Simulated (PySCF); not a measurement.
# C2HO (SMILES [CH]=C=O) at UPBE/STO-3G

What is the vertical doublet–quartet gap of C2HO at UPBE/STO-3G? The job is set up through a Python script.

The results are computed with PySCF 2.14.0.

8 further runs of the same task are left out: 1 that didn't finish, 7 set aside as unsound or not needed.

## (1) The system as given

The species is C2HO (4 atoms), meant as a doublet with charge 0. As SMILES, `[CH]=C=O`. Geometry: relaxed at GFN2-xTB.

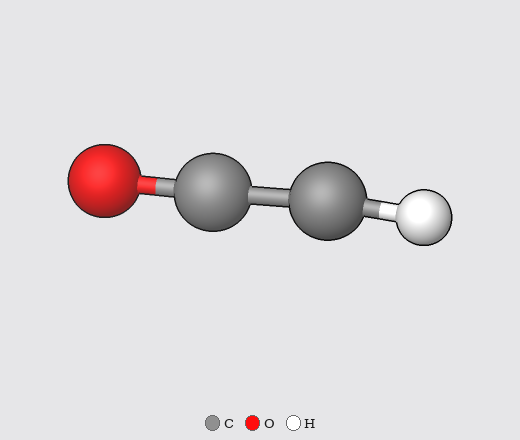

Viewed from a chosen angle; carbon grey, oxygen red, hydrogen white.

## (2) A single-point energy at UPBE/STO-3G

File input.xyz:

```xyz
4

C     -0.171760     0.572650    -0.276810
C      0.131610    -0.508290     0.271360
O      0.396050    -1.519020     0.814760
H     -0.355890     1.454670    -0.809310
```

File job.py:

```python
from pyscf import gto, dft

system = gto.M(
    atom='input.xyz',
    charge=0,
    basis='sto-3g',
    spin=1,
    max_memory=1860,
    verbose=3,
)

mf = dft.UKS(system, xc='pbe')
mf.grids.level = 5
mf.conv_tol = 1e-10
mf.kernel()
if not mf.converged:
    mf = mf.newton().run(mf.mo_coeff, mf.mo_occ)

energy = mf.e_tot
print('E = %.10f Eh' % energy)
```

Started as:

```console
OMP_NUM_THREADS=1 python job.py
```

The program printed:

```text
converged SCF energy = -149.72905486021  <S^2> = 0.75716904  2S+1 = 2.0071562
E = -149.7290548602 Eh
```

Wall time 5.4 s (1 thread of Intel Xeon Platinum 8259CL at 2.50GHz (Skylake/Cascade Lake), shared host); peak memory 0.19 GiB.

## (3) The quartet at the same level

File run.py:

```python
from pyscf import gto, dft

molecule = gto.Mole()
molecule.atom = [
    ('C', (-0.171760, 0.572650, -0.276810)),
    ('C', (0.131610, -0.508290, 0.271360)),
    ('O', (0.396050, -1.519020, 0.814760)),
    ('H', (-0.355890, 1.454670, -0.809310)),
]
molecule.max_memory = 1860
molecule.spin = 3
molecule.verbose = 3
molecule.basis = 'sto-3g'
molecule.build()

ks = dft.UKS(molecule)
ks.xc = 'pbe'
ks.grids.level = 5
ks.conv_tol = 1e-10
ks.kernel()
if not ks.converged:
    ks = ks.newton().run(ks.mo_coeff, ks.mo_occ)

e_final = ks.e_tot
print(f'total energy: {e_final:.8f} hartree')
```

Started as:

```console
OMP_NUM_THREADS=1 python run.py
```

The program printed:

```text
WARN: HOMO 0.0942045209390709 >= LUMO -0.209380119638004

WARN: HOMO 0.159213175214289 >= LUMO -0.0539165240278383

WARN: HOMO 0.134640454612103 >= LUMO -0.0759374892987099

WARN: HOMO 0.135046540519645 >= LUMO -0.0853718360941338

WARN: HOMO 0.131358976490739 >= LUMO -0.08258132209863

WARN: HOMO 0.132836932667032 >= LUMO -0.0810007324738449

WARN: HOMO 0.132484023792624 >= LUMO -0.0810259101928292

WARN: HOMO 0.132492869653427 >= LUMO -0.0810262953535865

WARN: HOMO 0.132493424775989 >= LUMO -0.0810270621812488

WARN: HOMO 0.132492884931732 >= LUMO -0.0810280875725018

WARN: HOMO 0.132492858691785 >= LUMO -0.0810280147181226

WARN: HOMO 0.132492842462835 >= LUMO -0.0810280084587458

converged SCF energy = -149.50422787503  <S^2> = 3.7604633  2S+1 = 4.0052282
total energy: -149.50422788 hartree
```

Run time: 5.4 s. Hardware: 1 thread of Intel Xeon Platinum 8259CL at 2.50GHz (Skylake/Cascade Lake), shared host; peak memory 0.19 GiB.

## (4) Outcome

Level: UPBE/STO-3G.

| quantity | value |
| --- | --- |
| doublet: total energy | -149.72905 Eh |
| doublet: dipole moment | 1.10 D |
| doublet: HOMO energy (highest over α and β) | -2.96 eV |
| doublet: LUMO energy (lowest over α and β) | -2.56 eV |
| doublet: ⟨S²⟩ | 0.757 |
| quartet: total energy | -149.50423 Eh |
| quartet: dipole moment | 1.40 D |
| quartet: ⟨S²⟩ | 3.760 |
| vertical energy of the quartet above the doublet | 6.118 eV |

What this shows: At this shape the quartet lies 6.12 eV (141 kcal/mol) above the doublet. In a minimal basis such a difference can be off by several eV, whatever the method.
